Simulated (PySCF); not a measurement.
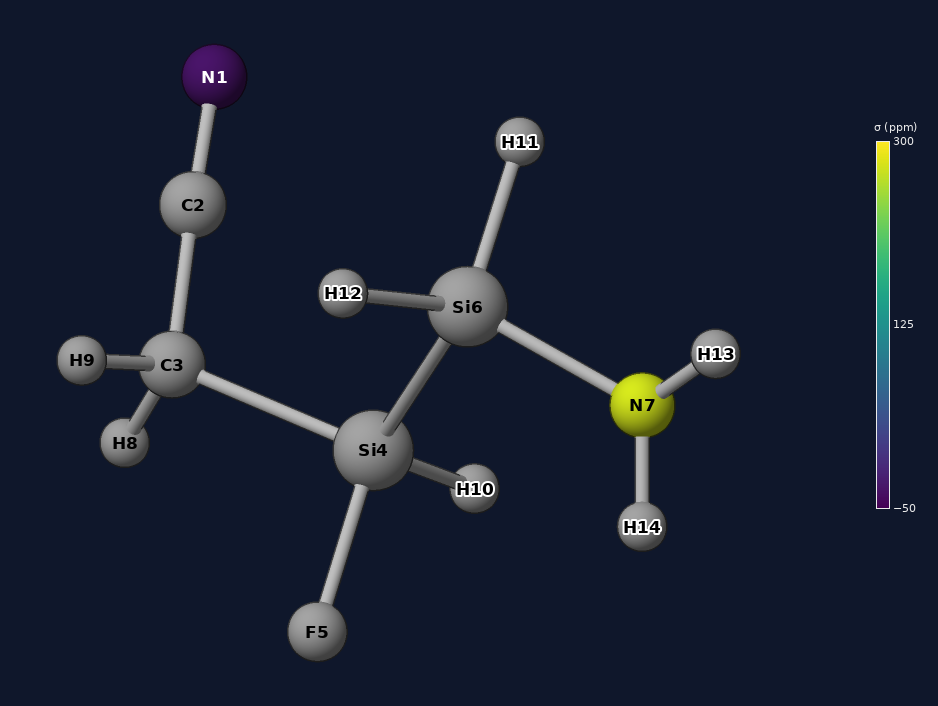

Atoms are coloured by their isotropic NMR shieldings (N only, the others grey). The geometry was computed by an optimisation with GFN2-xTB. No frequency run is at hand to confirm it as a minimum. Method: GIAO PBE0/pcSseg-1 NMR shielding, non-relativistic, gas phase (PySCF 2.14.0).

Give the isotropic NMR shieldings of the N atoms atom by atom.

```tsv
atom	σ (ppm)
N1	−31.1
N7	274.7
```

The geometry is semi-empirical. Around Si such bond lengths and angles can be off by a tenth of an ångström or more and by several degrees, and values that hang on the shape move with them.

The PBE0/pcSseg-1 NMR shielding run behind this (14 atoms in its input) took 40 s (wall time) on one thread of Arm Neoverse N1, with a peak memory of 0.75 GiB. The host was shared with other jobs, which can slow a run.
